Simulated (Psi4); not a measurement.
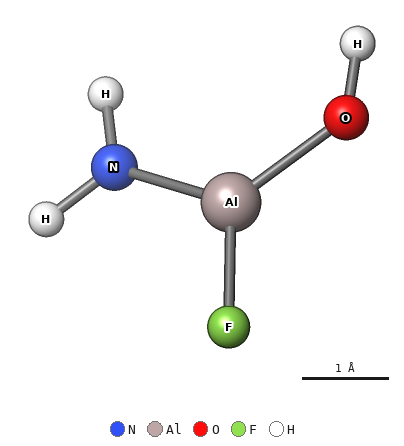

**Figure 1.** The structure (ball-and-stick view, seen at a tilt). Sticks mark near contacts.

Property calculation, with input and output: AlNH₃OF

The run: property calculation of AlNH₃OF. Method and program: B3LYP/def2-SV(P), RKS (Psi4 1.11).

The geometry comes from this level: PBE0-D4/def2-TZVP.

**The input (alfh3no.in)**
```
memory 1.6 GB

molecule {
  0 1
  N     -0.569800     0.926800    -0.530800
  Al    -0.133300    -0.630000     0.151800
  O      1.368400    -1.004200     0.819000
  F     -1.265600    -1.822100     0.146500
  H     -1.473200     1.130200    -0.925100
  H      0.029600     1.732300    -0.586700
  H      2.105200    -0.401000     0.879500
  units angstrom
  symmetry c1
}

set basis def2-SV(P)
set puream true
set scf_type pk
set dft_radial_points 99
set dft_spherical_points 590

result, w = energy("b3lyp", return_wfn=True)
oeprop(w, "DIPOLE", "QUADRUPOLE", "MULLIKEN_CHARGES", "LOWDIN_CHARGES", title="B3LYP")
print_variables()
```

Hardware: 1 thread of Intel Xeon (Granite Rapids), 12 GiB of memory available, shared host.

Launched with:
```bash
psi4 -i alfh3no.in -o alfh3no.out -n 1
```

**Log**
```
Psi4 1.11 release

   => Loading Basis Set <=

    Name: DEF2-SV(P)
    Role: ORBITAL
    Keyword: BASIS

         ---------------------------------------------------------
                                   SCF
                              RKS Reference
                        1 Threads,   1525 MiB Core
         ---------------------------------------------------------

  ==> Geometry <==

    Molecular point group: c1
    Full point group: C1

    Geometry (in Angstrom), charge = 0, multiplicity = 1:

       Center              X                  Y                   Z               Mass
    ------------   -----------------  -----------------  -----------------  -----------------
         N           -0.404413682865     1.587783717445    -0.681541865589    14.003074004430
         AL           0.032086317135     0.030983717445     0.001058134411    26.981538530000
         O            1.533786317135    -0.343216282555     0.668258134411    15.994914619570
         F           -1.100213682865    -1.161116282555    -0.004241865589    18.998403162730
         H           -1.307813682865     1.791183717445    -1.075841865589     1.007825032230
         H            0.194986317135     2.393283717445    -0.737441865589     1.007825032230
         H            2.270586317135     0.259983717445     0.728758134411     1.007825032230

  Running in c1 symmetry.

  Rotational constants: A =      0.22055  B =      0.20745  C =      0.10690 [cm^-1]
  Rotational constants: A =   6611.77725  B =   6219.08891  C =   3204.71204 [MHz]
  Nuclear repulsion =  160.681135521526329

  Charge       = 0
  Multiplicity = 1
  Electrons    = 40
  Nalpha       = 20
  Nbeta        = 20

  ==> Algorithm <==

  SCF Algorithm Type is PK.
  DIIS enabled.
  MOM disabled.
  Fractional occupation disabled.
  Guess Type is SAD.
  Energy threshold   = 1.00e-06
  Density threshold  = 1.00e-06
  Integral threshold = 1.00e-12

  ==> Primary Basis <==

  Basis Set: DEF2-SV(P)
    Blend: DEF2-SV(P)
    Number of shells: 32
    Number of basis functions: 66
    Number of Cartesian functions: 70
    Spherical Harmonics?: true
    Max angular momentum: 2

  ==> DFT Potential <==

   => LibXC <=

    Version 7.1.2

   => Composite Functional: B3LYP <=

    B3LYP Hyb-GGA Exchange-Correlation Functional

    Deriv               =              1
    GGA                 =           TRUE
    Meta                =          FALSE

    Exchange Hybrid     =           TRUE
    MP2 Hybrid          =          FALSE

   => Exchange Functionals <=

    0.0800   Slater exchange
    0.7200         Becke 88

   => Exact (HF) Exchange <=

    0.2000               HF

   => Correlation Functionals <=

    0.1900   Vosko, Wilk & Nusair (VWN5_RPA)
    0.8100   Lee, Yang & Parr

   => LibXC Density Thresholds  <==

    XC_HYB_GGA_XC_B3LYP:  1.00E-15

   => Molecular Quadrature <=

    Radial Scheme          =       TREUTLER
    Pruning Scheme         =           NONE
    Nuclear Scheme         =       TREUTLER

    Blocking Scheme        =         OCTREE
    BS radius alpha        =              1
    Pruning alpha          =              1
    Radial Points          =             99
    Spherical Points       =            590
    Total Points           =         391255
    Total Blocks           =           2824
    Max Points             =            256
    Max Functions          =             64
    Weights Tolerance      =       1.00E-15

  ==> Integral Setup <==

  Using in-core PK algorithm.
   Calculation information:
      Number of atoms:                   7
      Number of AO shells:              32
      Number of primitives:             66
      Number of atomic orbitals:        70
      Number of basis functions:        66

      Integral cutoff                 1.00e-12
      Number of threads:                 1

  Performing in-core PK
  Using 4890732 doubles for integral storage.
  We computed 127809 shell quartets total.
  Whereas there are 139656 unique shell quartets.

  ==> DiskJK: Disk-Based J/K Matrices <==

    J tasked:                  Yes
    K tasked:                  Yes
    wK tasked:                  No
    Memory [MiB]:              583
    Schwarz Cutoff:          1E-12

  Cached 100.0% of DFT collocation blocks in 0.547 [GiB].

  Minimum eigenvalue in the overlap matrix is 2.5310390183E-02.
  Reciprocal condition number of the overlap matrix is 5.5542453700E-03.
    Using symmetric orthogonalization.

  ==> Pre-Iterations <==

  SCF Guess: Superposition of Atomic Densities via on-the-fly atomic UHF (no occupation information).

   -------------------------
    Irrep   Nso     Nmo
   -------------------------
     A         66      66
   -------------------------
    Total      66      66
   -------------------------

  ==> Iterations <==

                        Total Energy        Delta E     RMS |[F,P]|

   @RKS iter SAD:  -473.11471087955459   -4.73115e+02   0.00000e+00
   @RKS iter   1:  -473.43303723875391   -3.18326e-01   1.74808e-02 DIIS/ADIIS
   @RKS iter   2:  -472.66611391738684    7.66923e-01   2.59154e-02 DIIS/ADIIS
   @RKS iter   3:  -473.95796149092496   -1.29185e+00   1.38487e-03 DIIS/ADIIS
   @RKS iter   4:  -473.95946777043400   -1.50628e-03   1.14289e-03 DIIS/ADIIS
   @RKS iter   5:  -473.96136389218020   -1.89612e-03   2.04237e-04 DIIS/ADIIS
   @RKS iter   6:  -473.96144069318797   -7.68010e-05   3.76395e-05 DIIS
   @RKS iter   7:  -473.96144190090456   -1.20772e-06   2.35229e-05 DIIS
   @RKS iter   8:  -473.96144291009261   -1.00919e-06   1.60553e-06 DIIS
   @RKS iter   9:  -473.96144291422524   -4.13263e-09   1.34838e-07 DIIS
  Energy and wave function converged.

  ==> Post-Iterations <==

   Electrons on quadrature grid:
      Ntotal   =   40.0000002973 ; deviation = 2.973e-07

    Orbital Energies [Eh]
    ---------------------

    Doubly Occupied:

       1A    -56.032876     2A    -24.629980     3A    -19.110624
       4A    -14.293470     5A     -4.136894     6A     -2.695846
       7A     -2.691982     8A     -2.690329     9A     -1.101478
      10A     -0.958140    11A     -0.820375    12A     -0.507026
      13A     -0.485640    14A     -0.440706    15A     -0.408098
      16A     -0.388174    17A     -0.377002    18A     -0.330766
      19A     -0.320095    20A     -0.261514

    Virtual:

      21A     -0.015981    22A      0.039168    23A      0.070209
      24A      0.077907    25A      0.119976    26A      0.132299
      27A      0.174428    28A      0.215050    29A      0.317394
      30A      0.395582    31A      0.409905    32A      0.510063
      33A      0.521444    34A      0.617057    35A      0.663502
      36A      0.683160    37A      0.685321    38A      0.771580
      39A      0.789972    40A      0.863712    41A      0.890183
      42A      0.969480    43A      1.008354    44A      1.009398
      45A      1.111686    46A      1.195393    47A      1.280030
      48A      1.282867    49A      1.355979    50A      1.428188
      51A      1.774679    52A      2.118347    53A      2.244604
      54A      2.471688    55A      2.599742    56A      2.606227
      57A      2.628824    58A      2.691559    59A      2.716032
      60A      3.025897    61A      3.054346    62A      3.115720
      63A      3.148357    64A      3.181356    65A      3.255715
      66A      3.531719

    Final Occupation by Irrep:
              A
    DOCC [    20 ]
    NA   [    20 ]
    NB   [    20 ]

  @RKS Final Energy:  -473.96144291422524

   => Energetics <=

    Nuclear Repulsion Energy =            160.6811355215263291
    One-Electron Energy =                -977.3632071067069091
    Two-Electron Energy =                 379.8250219435985855
    DFT Exchange-Correlation Energy =     -37.1043932726432928
    Empirical Dispersion Energy =           0.0000000000000000
    VV10 Nonlocal Energy =                  0.0000000000000000
    Total Energy =                       -473.9614429142252447

Computation Completed

Properties will be evaluated at   0.000000,   0.000000,   0.000000 [a0]

Properties computed using the SCF density matrix

 Multipole Moments:

 ------------------------------------------------------------------------------------
     Multipole            Electronic (a.u.)      Nuclear  (a.u.)        Total (a.u.)
 ------------------------------------------------------------------------------------

 L = 1.  Multiply by 2.5417464519 to convert [e a0] to [Debye]
 Dipole X            :         -1.6298228            2.1020419            0.4722191
 Dipole Y            :         -3.9118138            5.2268855            1.3150717
 Dipole Z            :          0.7335908           -1.0084989           -0.2749081
 Magnitude           :                                                    1.4240713

 ------------------------------------------------------------------------------------

	total time  =          5 seconds =       0.08 minutes

Properties will be evaluated at   0.000000,   0.000000,   0.000000 [a0]

Properties computed using the B3LYP density matrix

 Multipole Moments:

 ------------------------------------------------------------------------------------
     Multipole            Electronic (a.u.)      Nuclear  (a.u.)        Total (a.u.)
 ------------------------------------------------------------------------------------

 L = 1.  Multiply by 2.5417464519 to convert [e a0] to [Debye]
 Dipole X            :         -1.6298228            2.1020419            0.4722191
 Dipole Y            :         -3.9118138            5.2268855            1.3150717
 Dipole Z            :          0.7335908           -1.0084989           -0.2749081
 Magnitude           :                                                    1.4240713

 L = 2.  Multiply by 1.3450342976 to convert [e a0^2] to [Debye ang]
 Quadrupole XX       :       -154.2268814          134.9020823          -19.3247992
 Quadrupole XY       :         -4.9465434            5.4224224            0.4758790
 Quadrupole XZ       :        -46.6067607           46.7433007            0.1365401
 Quadrupole YY       :       -162.5703090          141.9131019          -20.6572071
 Quadrupole YZ       :         46.2894015          -45.9509017            0.3384998
 Quadrupole ZZ       :        -52.5673495           32.3415908          -20.2257587
 Traceless XX        :        -31.1053681           31.8498239            0.7444558
 Traceless YY        :        -39.4487957           38.8608436           -0.5879521
 Traceless ZZ        :         70.5541638          -70.7106675           -0.1565037

 ------------------------------------------------------------------------------------
  Mulliken Charges: (a.u.)
   Center  Symbol    Alpha    Beta     Spin     Total
       1     N     3.84943  3.84943  0.00000 -0.69886
       2    AL     6.03447  6.03447  0.00000  0.93105
       3     O     4.31000  4.31000  0.00000 -0.62000
       4     F     4.70257  4.70257  0.00000 -0.40515
       5     H     0.38109  0.38109  0.00000  0.23782
       6     H     0.38536  0.38536  0.00000  0.22929
       7     H     0.33708  0.33708  0.00000  0.32585

   Total alpha = 20.00000, Total beta = 20.00000, Total charge = -0.00000

  Lowdin Charges: (a.u.)
   Center  Symbol    Alpha    Beta     Spin     Total
       1     N     3.77724  3.77724  0.00000 -0.55448
       2    AL     6.26854  6.26854  0.00000  0.46292
       3     O     4.22263  4.22263  0.00000 -0.44525
       4     F     4.61107  4.61107  0.00000 -0.22214
       5     H     0.38512  0.38512  0.00000  0.22976
       6     H     0.38795  0.38795  0.00000  0.22409
       7     H     0.34745  0.34745  0.00000  0.30510

  Total alpha = 20.00000, Total beta = 20.00000, Total charge = -0.00000

  Variable Map:
  ----------------------------------------------------------------------------
  "CURRENT ENERGY"              =>    -473.961442914225
  "CURRENT REFERENCE ENERGY"    =>    -473.961442914225
  "DD SOLVATION ENERGY"         =>       0.000000000000
  "DFT FUNCTIONAL TOTAL ENERGY" =>    -473.961442914225
  "DFT TOTAL ENERGY"            =>    -473.961442914225
  "DFT VV10 ENERGY"             =>       0.000000000000
  "DFT XC ENERGY"               =>     -37.104393272643
  "GRID ELECTRONS ALPHA"        =>      20.000000148672
  "GRID ELECTRONS BETA"         =>      20.000000148672
  "GRID ELECTRONS TOTAL"        =>      40.000000297344
  "NUCLEAR REPULSION ENERGY"    =>     160.681135521526
  "ONE-ELECTRON ENERGY"         =>    -977.363207106707
  "PCM POLARIZATION ENERGY"     =>       0.000000000000
  "PE ENERGY"                   =>       0.000000000000
  "SCF ITERATION ENERGY"        =>    -473.961442914225
  "SCF ITERATIONS"              =>       9.000000000000
  "SCF TOTAL ENERGY"            =>    -473.961442914225
  "TWO-ELECTRON ENERGY"         =>     379.825021943599
  "XC GRID RADIAL POINTS"       =>      99.000000000000
  "XC GRID SPHERICAL POINTS"    =>     590.000000000000
  "XC GRID TOTAL POINTS"        =>  391255.000000000000

  Array Variable Map:
  ----------------------------------------------------------------------------
  "B3LYP DIPOLE"                =>       0.472219125422 ... -0.274908096111 1 by 3
  "B3LYP QUADRUPOLE"            =>     -19.324799152956 ... -20.225758730236 1 by 6
  "CURRENT DIPOLE"              =>       0.472219125422 ... -0.274908096111 1 by 3
  "SCF DIPOLE"                  =>       0.472219125422 ... -0.274908096111 1 by 3
  "SCF TOTAL ENERGIES"          =>    -473.114710879555 ... -473.961442914225 1 by 10

    Psi4 run time: 0:00:05.18
```

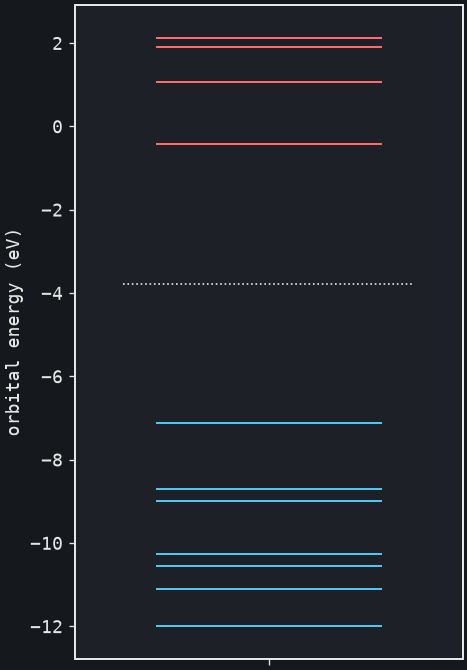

**Figure 2.** Orbital energies near the frontier; the dotted line parts filled from empty levels, and levels within 0.02 eV of each other stand side by side. Highest filled −7.12 eV, lowest empty −0.43 eV, 6.69 eV apart.

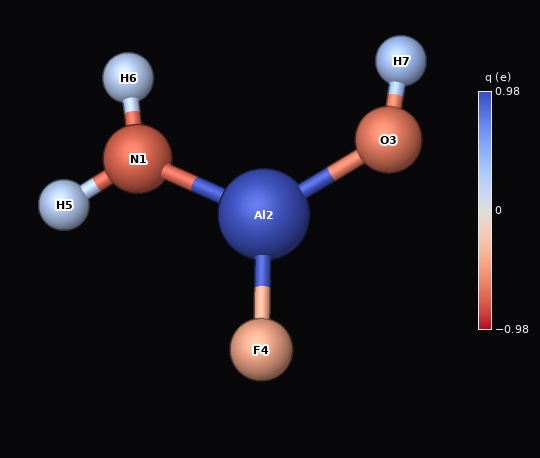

**Figure 3.** Mulliken charges, as the colour of each atom (ball-and-stick view, seen at a tilt; atoms are numbered from 1 in the order of the input; Mulliken charges depend strongly on the basis). By element: N −0.70, Al +0.93, O −0.62, F −0.41 and H +0.23 to +0.33 e.

**Key numbers**

```csv
quantity,value
outcome,converged
total energy,−473.961443 hartree
basis functions,66
HOMO,−7.12 eV
LUMO,−0.43 eV
dipole moment,3.62 D
wall time,6.3 s
peak memory,0.83 GiB
```
